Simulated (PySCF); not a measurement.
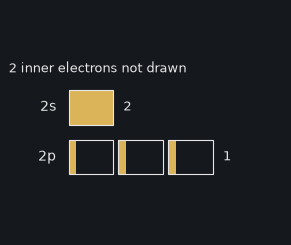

The outer shells of the nominal configuration: a box for each of the 2l + 1 orbitals, shaded by the share of the shell that is filled, with the electron count at the right.

**Run report: O³⁺, atomic calculation**

O³⁺, configuration 1s2 2s2 2p1, multiplicity 2. Computed at this level: unrestricted PBE, aug-cc-pV5Z, non-relativistic, point nucleus (PySCF).

## The input
```python
from pyscf import gto, scf, dft, mp, cc
import basis_set_exchange as bse
mol = gto.M(atom="O 0 0 0", charge=3, spin=1, symmetry="D2h",
            basis=gto.basis.parse(bse.get_basis("aug-cc-pV5Z", elements=["O"], fmt="nwchem")))
mf = dft.UKS(mol, xc="PBE")
mf.irrep_nelec = {'Ag': (2, 2), 'B2u': (1, 0)}
mf.kernel()
```

The script is an equivalent of what the driver set up; the driver started from orbitals of its own, so the log can be shorter than this script's would be, and it computed the properties (radii, ⟨L²⟩, response) afterwards. It held the occupations shell by shell, which the script's counts by irreducible representation don't always enforce.

Hardware: 1 CPU thread, shared host.

## The program's output (extracts)
```
damping factor = 0
level_shift factor = 0
DIIS = <class 'pyscf.scf.diis.CDIIS'>
diis_start_cycle = 1
diis_space = 10
diis_damp = 0
SCF conv_tol = 1e-09
SCF conv_tol_grad = None
number electrons alpha = 3  beta = 2
XC functionals = PBE
    J. P. Perdew, K. Burke, and M. Ernzerhof.,  Phys. Rev. Lett. 77, 3865 (1996)
    J. P. Perdew, K. Burke, and M. Ernzerhof.,  Phys. Rev. Lett. 78, 1396 (1997)
    J. P. Perdew, K. Burke, and M. Ernzerhof.,  Phys. Rev. Lett. 77, 3865 (1996)
    J. P. Perdew, K. Burke, and M. Ernzerhof.,  Phys. Rev. Lett. 78, 1396 (1997)
cycle= 1 E= -71.1700566314029  delta_E= -0.00441  |g|= 0.0104  |ddm|= 0.365
cycle= 2 E= -71.1700748366925  delta_E= -1.82e-05  |g|= 0.000908  |ddm|= 0.00781
cycle= 3 E= -71.1700750248953  delta_E= -1.88e-07  |g|= 6.72e-05  |ddm|= 0.000638
cycle= 4 E= -71.1700750259369  delta_E= -1.04e-09  |g|= 1.11e-05  |ddm|= 0.000136
cycle= 5 E= -71.1700750259568  delta_E= -1.99e-11  |g|= 2.13e-07  |ddm|= 1.8e-05
converged SCF energy = -71.1700750259568  <S^2> = 0.75099696  2S+1 = 2.0009967
```

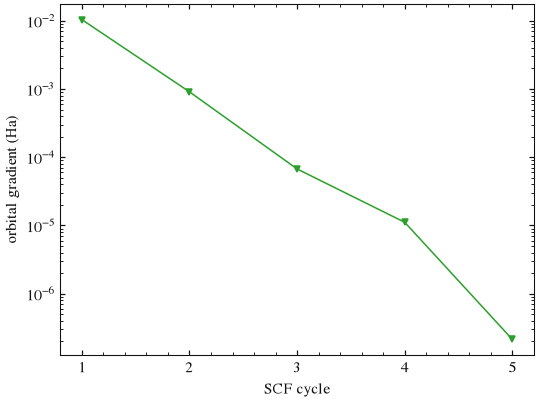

Convergence: orbital gradient against the SCF cycle. The residual falls at every step. It goes from 0.010 to 2.1×10⁻⁷ in 5 steps.

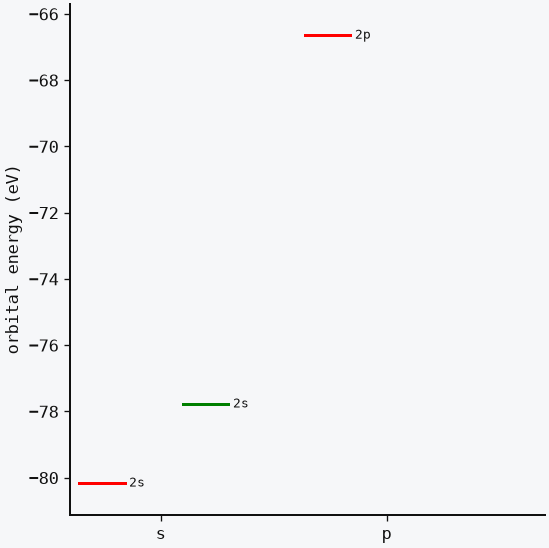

Orbital energies of the mean field, from the top down to −80.2 eV, by angular momentum, α spin at the left of each column and β at the right; ×n counts the orbitals under one label. The highest filled orbital is 2p α at −66.7 eV, the lowest empty one p α at −65.3 eV.

## Summary

```tsv
quantity	value
outcome	converged
total energy	−71.170075 hartree
kinetic energy	71.041677 hartree
⟨S²⟩	0.751
⟨L²⟩	2.00
SCF iterations	5
CPU time	0.62 s (integrals apart)
```
